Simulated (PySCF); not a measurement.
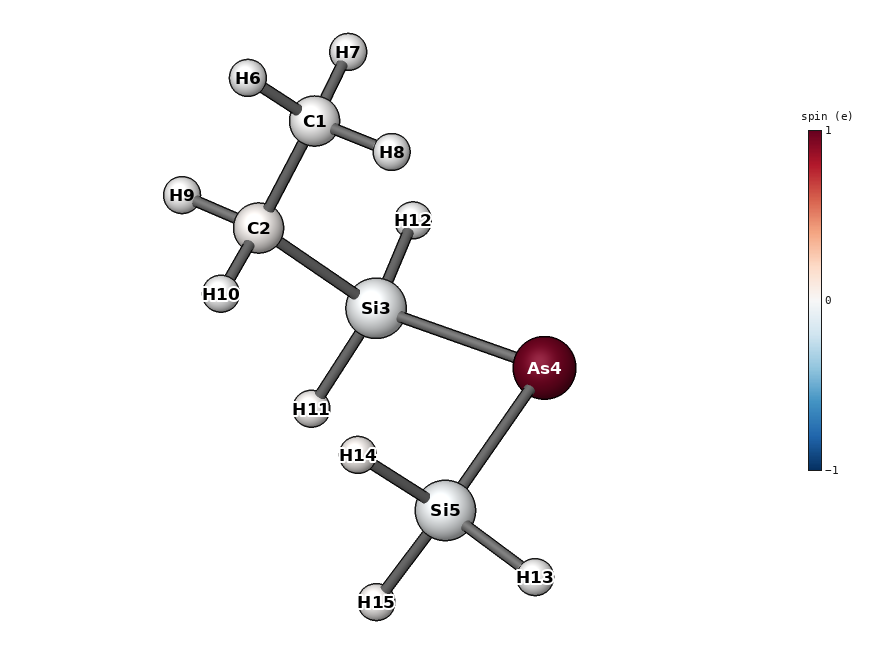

Atoms are coloured by their Mulliken spin populations. Charge 0, doublet. The computed structure is the end point of a GFN2-xTB optimisation. No frequency run is at hand to confirm it as a minimum. Level of theory: UKS B3LYP, def2-TZVP-core on As, pcH-1 on C H Si, non-relativistic (PySCF 2.14.0).

**Which atom carries the largest spin population?**

As4 (0.97 e).

**Which atom has the lowest spin population?**

Si3, Si5 (−0.03 e); a negative value comes from spin polarisation.

Give the Mulliken spin populations atom by atom.

```
atom  value (e)
  C1       0.01
  C2       0.02
 Si3      −0.03
 As4       0.97
 Si5      −0.03
  H6       0.00
  H7       0.00
  H8       0.00
  H9       0.00
 H10       0.00
 H11       0.02
 H12       0.00
 H13       0.00
 H14       0.03
 H15       0.02
```

Mulliken values depend strongly on the basis set. The geometry is semi-empirical. Around As, Si such bond lengths and angles can be off by a tenth of an ångström or more and by several degrees, and values that hang on the shape move with them.

Timing: the PySCF run behind this (15 atoms in its input) took 3.6 min of wall time on one thread of Arm Neoverse V1, with a peak memory of 1.3 GiB. The host was shared with other jobs, which can slow a run.
